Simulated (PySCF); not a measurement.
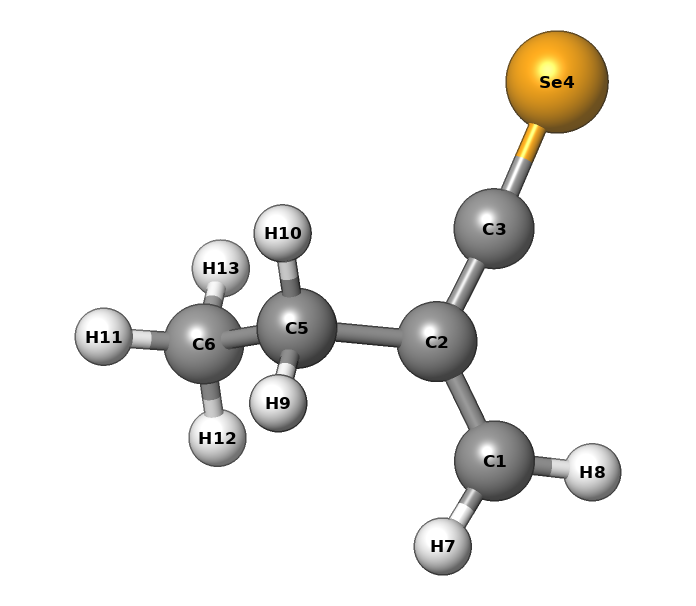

State: neutral, doublet. Computed geometry: GFN2-xTB optimisation. No frequency run is at hand to confirm it as a minimum. Method: UKS B3LYP, def2-TZVP-core on Se, pcH-1 on C H, non-relativistic (PySCF 2.14.0).

Give the isotropic hyperfine couplings (Fermi-contact term alone) of C1, C2, C3, C5, C6, H7, H8, H9, H10, H11, H12, H13.

```tsv
atom	isotope	a_iso (MHz)
C1	13C	50.6
C2	13C	−41.5
C3	13C	55.5
C5	13C	5.0
C6	13C	−9.3
H7	1H	−38.3
H8	1H	−36.9
H9	1H	−5.0
H10	1H	−3.6
H11	1H	−2.2
H12	1H	1.7
H13	1H	1.9
```

The geometry is semi-empirical. Around Se such bond lengths and angles can be off by a tenth of an ångström or more and by several degrees, and values that hang on the shape move with them.

The PySCF run behind this (13 atoms in its input) took 2.5 min of wall time on one thread of Arm Neoverse V2, with a peak memory of 1.1 GiB. The host was shared with other jobs.
